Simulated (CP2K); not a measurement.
**GeSiH4Cl (SMILES [SiH3][GeH][Cl]): AM1**

What is the vertical ionisation energy of GeSiH4Cl at AM1? 

Program for the calculation: CP2K 2026.2.

## Step 1: Starting point

The species is GeSiH4Cl (7 atoms), meant as a doublet with charge 0. As SMILES, `[SiH3][GeH][Cl]`. Geometry: a GFN2-xTB relaxation, a rough one for these elements and not checked as a minimum.

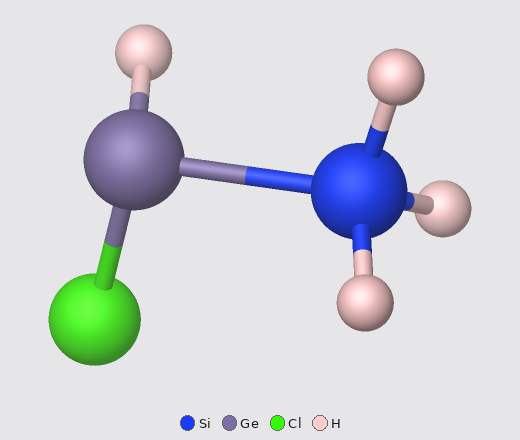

Viewed from a chosen angle; silicon blue, germanium purple, chlorine green, hydrogen pink.

## Step 2: A single-point energy at AM1

run.inp reads:

```
&GLOBAL
  PROJECT_NAME run
  RUN_TYPE ENERGY
  PRINT_LEVEL MEDIUM
&END GLOBAL

&FORCE_EVAL
  METHOD QS
  &DFT
    MULTIPLICITY 2
    SPIN_POLARIZED T
    &QS
      METHOD AM1
      EPS_DEFAULT 1.0E-10
      &SE
        &COULOMB
          CUTOFF [angstrom] 50
          RC_RANGE [angstrom] 0
        &END COULOMB
        &EXCHANGE
          CUTOFF [angstrom] 50
          RC_RANGE [angstrom] 0
        &END EXCHANGE
      &END SE
    &END QS
    &POISSON
      PERIODIC NONE
      POISSON_SOLVER ANALYTIC
    &END POISSON
    &SCF
      SCF_GUESS ATOMIC
      EPS_SCF 1.0E-06
      MAX_SCF 150
      &DIAGONALIZATION
        ALGORITHM STANDARD
      &END DIAGONALIZATION
      &MIXING
        METHOD DIRECT_P_MIXING
        ALPHA 0.4
      &END MIXING
    &END SCF
    &PRINT
      &MOMENTS
        PERIODIC F
        REFERENCE COM
        MAX_MOMENT 1
      &END MOMENTS
      &MO ON
        ENERGIES T
        OCCUPATION_NUMBERS T
        NDIGITS 6
        &EACH
          QS_SCF 0
        &END EACH
        ADD_LAST NUMERIC
      &END MO
      &HIRSHFELD OFF
      &END HIRSHFELD
    &END PRINT
  &END DFT
  &SUBSYS
    &CELL
      ABC 13.6 13.8 12.6
      PERIODIC NONE
    &END CELL
    &COORD
      Si    -0.821710     0.360550    -0.493040
      Ge     1.485650    -0.357780    -0.015750
      Cl     1.198600    -2.148310     1.162720
      H     -1.392480    -0.617280    -1.419860
      H     -0.695210     1.664940    -1.141040
      H     -1.667920     0.476000     0.693810
      H      1.893070     0.621880     1.213170
    &END COORD
    &TOPOLOGY
      &CENTER_COORDINATES
      &END CENTER_COORDINATES
    &END TOPOLOGY
  &END SUBSYS
&END FORCE_EVAL
```

Run with:

```console
$ OMP_NUM_THREADS=1 cp2k.psmp run.inp > run.out
```

What it wrote:

```text
CP2K| version string:                                       CP2K version 2026.2
[...]
 GLOBAL| Method name                                                        CP2K
[...]
 GLOBAL| Run type                                                         ENERGY
[...]
                             - Atoms:                                          7
[...]
                             - Spherical basis functions:                     16
[...]
 Number of electrons:                                                         10
[...]
     1 P_Mix/Diag. 0.40E+00    0.0     0.38391941       -19.3655759195 -1.94E+01
[...]
    28 DIIS/Diag.  0.14E-06    0.0     0.00000052       -21.8491317605 -5.97E-13
  *** SCF run converged in    28 steps ***
  Core-core repulsion energy [eV]:                            672.51785029780513
  Core Hamiltonian energy [eV]:                              -930.43231980060011
  Two-electron integral energy [eV]:                         -673.26128353045669
  Electronic energy [eV]:                                   -1267.06296156582835
  Total energy [eV]:                                         -594.54511126802333
  Atomic reference energy [eV]:                               594.37023471062537
  Heat of formation [kcal/mol]:                                -4.03274953606654
[...]
 SE_DIPOLE| Moment [Debye]          0.47819182      -2.04228004       0.97263942
 SE_DIPOLE| Derivative [a.u.]       0.00000000       0.00000000       0.00000000
 ENERGY| Total FORCE_EVAL ( QS ) energy [hartree]            -21.849131760521395
[...]
```

It took 1.3 s on 1 thread of Intel Xeon Platinum 8259CL at 2.50GHz (Skylake/Cascade Lake), shared host; peak memory 0.19 GiB.

## Step 3: The singlet cation, same level

gas.inp reads:

```
&GLOBAL
  PROJECT gas
  RUN_TYPE ENERGY
  PRINT_LEVEL MEDIUM
&END GLOBAL

&FORCE_EVAL
  METHOD QUICKSTEP
  &DFT
    CHARGE 1
    &QS
      METHOD AM1
      EPS_DEFAULT 1.0E-10
      &SE
        &COULOMB
          CUTOFF [angstrom] 50
          RC_RANGE [angstrom] 0
        &END COULOMB
        &EXCHANGE
          CUTOFF [angstrom] 50
          RC_RANGE [angstrom] 0
        &END EXCHANGE
      &END SE
    &END QS
    &POISSON
      PERIODIC NONE
      POISSON_SOLVER ANALYTIC
    &END POISSON
    &SCF
      SCF_GUESS ATOMIC
      EPS_SCF 1.0E-06
      MAX_SCF 100
      &DIAGONALIZATION
        ALGORITHM STANDARD
      &END DIAGONALIZATION
      &MIXING
        METHOD DIRECT_P_MIXING
        ALPHA 0.4
      &END MIXING
    &END SCF
    # extra output
    &PRINT
      &MOMENTS
        PERIODIC F
        REFERENCE COM
        MAX_MOMENT 1
      &END MOMENTS
      &MO ON
        ENERGIES T
        OCCUPATION_NUMBERS T
        NDIGITS 6
        &EACH
          QS_SCF 0
        &END EACH
        ADD_LAST NUMERIC
      &END MO
      &HIRSHFELD OFF
      &END HIRSHFELD
    &END PRINT
  &END DFT
  # atoms, cell and kinds
  &SUBSYS
    # vacuum box
    &CELL
      ABC 13.6 13.8 12.6
      PERIODIC NONE
    &END CELL
    &COORD
      Si    -0.821710     0.360550    -0.493040
      Ge     1.485650    -0.357780    -0.015750
      Cl     1.198600    -2.148310     1.162720
      H     -1.392480    -0.617280    -1.419860
      H     -0.695210     1.664940    -1.141040
      H     -1.667920     0.476000     0.693810
      H      1.893070     0.621880     1.213170
    &END COORD
    &TOPOLOGY
      &CENTER_COORDINATES
      &END CENTER_COORDINATES
    &END TOPOLOGY
  &END SUBSYS
&END FORCE_EVAL
```

Run with:

```console
$ OMP_NUM_THREADS=1 cp2k.psmp gas.inp > gas.out
```

What it wrote:

```text
CP2K| version string:                                       CP2K version 2026.2
[...]
 GLOBAL| Method name                                                        CP2K
[...]
 GLOBAL| Run type                                                         ENERGY
[...]
                             - Atoms:                                          7
[...]
                             - Spherical basis functions:                     16
[...]
 Number of electrons:                                                         18
[...]
     1 P_Mix/Diag. 0.40E+00    0.0     0.77060359       -18.9413125755 -1.89E+01
[...]
    21 DIIS/Diag.  0.70E-06    0.0     0.00000065       -21.5080016959 -9.96E-12
  *** SCF run converged in    21 steps ***
  Core-core repulsion energy [eV]:                            672.51785029780513
  Core Hamiltonian energy [eV]:                              -899.25064137507036
  Two-electron integral energy [eV]:                         -717.05939811537610
  Electronic energy [eV]:                                   -1257.78034043275829
  Total energy [eV]:                                         -585.26249013495328
  Atomic reference energy [eV]:                               594.37023471062537
  Heat of formation [kcal/mol]:                               210.02959606861180
[...]
 SE_DIPOLE| Moment [Debye]         -1.33649296      -2.75445278       2.23131993
 SE_DIPOLE| Derivative [a.u.]       0.00000000       0.00000000       0.00000000
 ENERGY| Total FORCE_EVAL ( QS ) energy [hartree]            -21.508001695913030
[...]
```

It took 1.3 s on 1 thread of Intel Xeon Platinum 8259CL at 2.50GHz (Skylake/Cascade Lake), shared host; peak memory 0.18 GiB.

## Step 4: Results

At AM1:

| quantity | value |
| --- | --- |
| doublet GeSiH4Cl: total energy | -21.84913 Eh |
| doublet GeSiH4Cl: dipole moment | 2.31 D |
| doublet GeSiH4Cl: HOMO energy (highest over α and β) | -9.59 eV |
| doublet GeSiH4Cl: heat of formation | -4.0 kcal/mol |
| singlet cation: total energy | -21.50800 Eh |
| singlet cation: HOMO energy | -15.82 eV |
| singlet cation: heat of formation | 210.0 kcal/mol |
| vertical ionisation energy (to the singlet cation) | 9.283 eV |

What this shows: Removing an electron at fixed nuclei costs 9.28 eV (896 kJ/mol). Only the singlet of the ionised species was computed; a triplet could lie lower. Mulliken charges (singlet cation) run from -0.12 on Cl3 to +0.67 on Si1.
